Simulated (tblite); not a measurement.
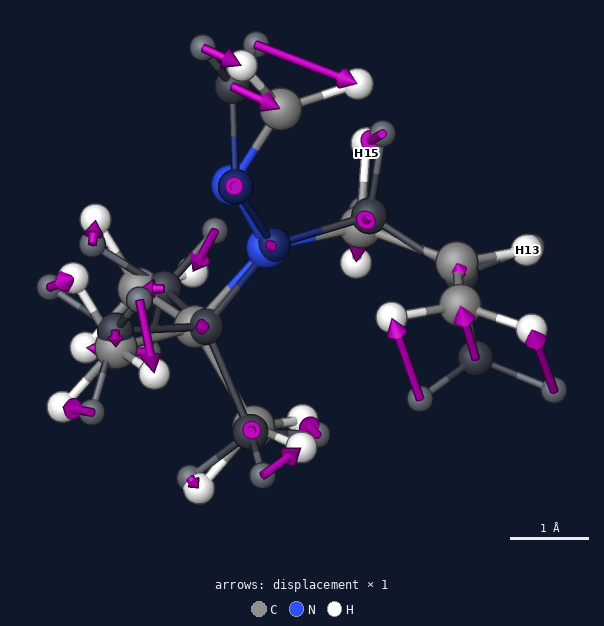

A relaxation of C8H16N2. The starting structure is drawn faded, the final one solid; purple arrows show the displacements, at their true length. The two geometries are superimposed by the best rigid fit.

Style: ball-and-stick. Shown at a tilt.

Level of theory: tblite, GFN2-xTB geometry optimisation, gas phase. 

**What did the optimiser do to the structure, and how much energy did it gain?**

The largest move after the best rigid fit is that of an H atom, 1.65 Å. Largest moves by element: H 1.65 Å, C 0.92 Å, N 0.31 Å. Some distances before and after: N–N 1.440 → 1.321 Å, C–C 1.439 → 1.504 Å, C–H 1.148 → 1.092 Å, C–N 1.309 → 1.267 Å. Among the angles between lasting bonds that change: C–N–C 129.1° → 120.2°, N–C–C 118.1° → 109.8°, C–C–N 122.4° → 114.2°. Groups turn about N–N by about 55°, C–C by about 40°, C–C by about 35°. After 137 geometry steps the energy has fallen by 1.810 eV.

Cost: the GFN2-xTB geometry optimisation behind this (26 atoms in its input) needed 1.3 s of wall time on one thread of Arm Neoverse V1, with a peak memory of 0.18 GiB. The host was shared with other jobs, which can slow a run.
